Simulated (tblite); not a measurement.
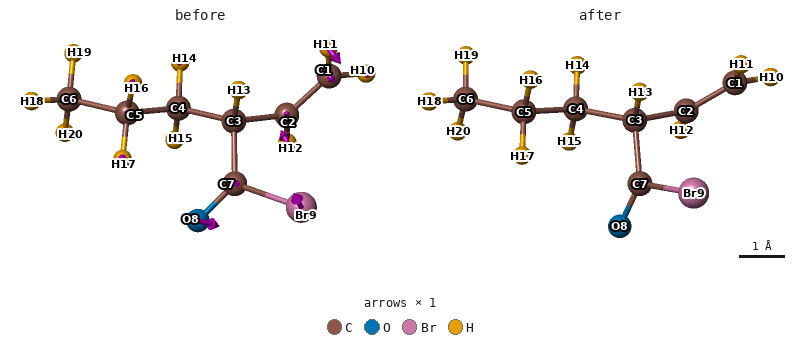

The structure of C₇H₁₁BrO before (left) and after (right) a relaxation, at one scale. The purple arrows give the displacements, at their true length.

Style: ball-and-stick. Shown at a tilt.

Computed with GFN2-xTB geometry optimisation, gas phase (tblite). 

Q: Summarise the run.

A: Over 115 geometry steps the energy falls by 9.69 kcal/mol. The largest move after the best rigid fit is that of O8, 0.63 Å. By element the largest moves are O 0.63 Å, Br 0.54 Å, H 0.48 Å, C 0.20 Å. Among the contacts that change: C7–Br9 1.918 → 1.981 Å, C3–C4 1.482 → 1.533 Å, C4–H14 1.138 → 1.092 Å, C5–H16 1.125 → 1.093 Å. Bond angles that change, for instance: C5–C6–H20 105.2° → 110.5°, H19–C6–H20 113.6° → 108.4°, C3–C7–Br9 116.4° → 111.4°. Among other motions, groups turn about C3–C7 by about 25°.

Time and hardware: the GFN2-xTB geometry optimisation behind this (20 atoms in its input) took 1.6 s on one thread of Arm Neoverse N1, with a peak memory of 0.18 GiB. The host was shared with other jobs, which can slow a run.
